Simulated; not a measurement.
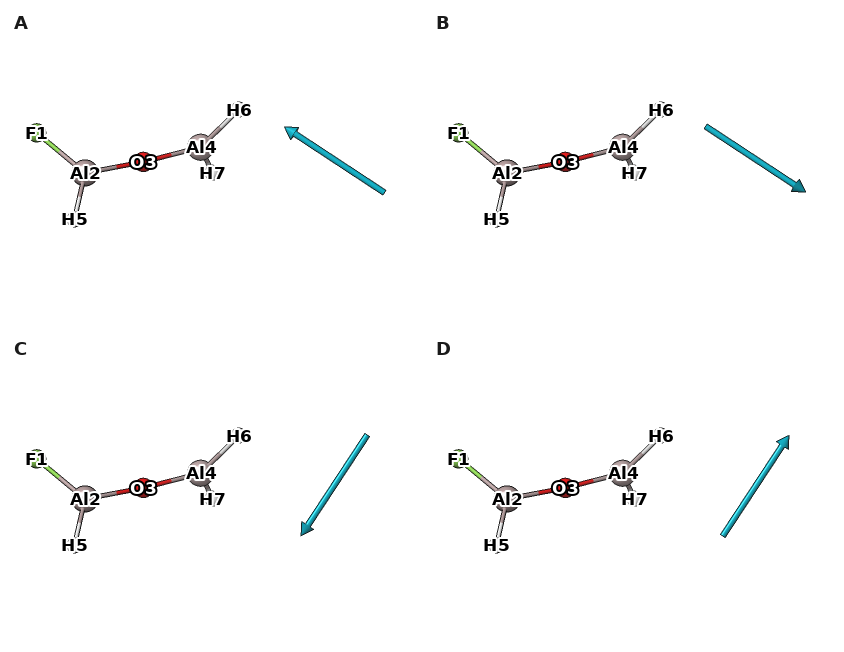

The same molecule four times, each with an arrow. The geometry was computed by an optimisation with PBE-D4/def2-SVP. No frequency run is at hand to confirm it as a minimum. Method: RKS PBE-D4/def2-SVP.

> Which arrow points along the dipole moment, from the negative to the positive end?

B. The dipole moment is 1.23 D; it points from the side of F1 to the side of H6, H7 (the outermost atoms at the two ends).

Run time: the run behind this (7 atoms in its input) needed 12 s of wall time on 2 threads of Arm Neoverse V2. The host was shared with other jobs. The program was a development build.
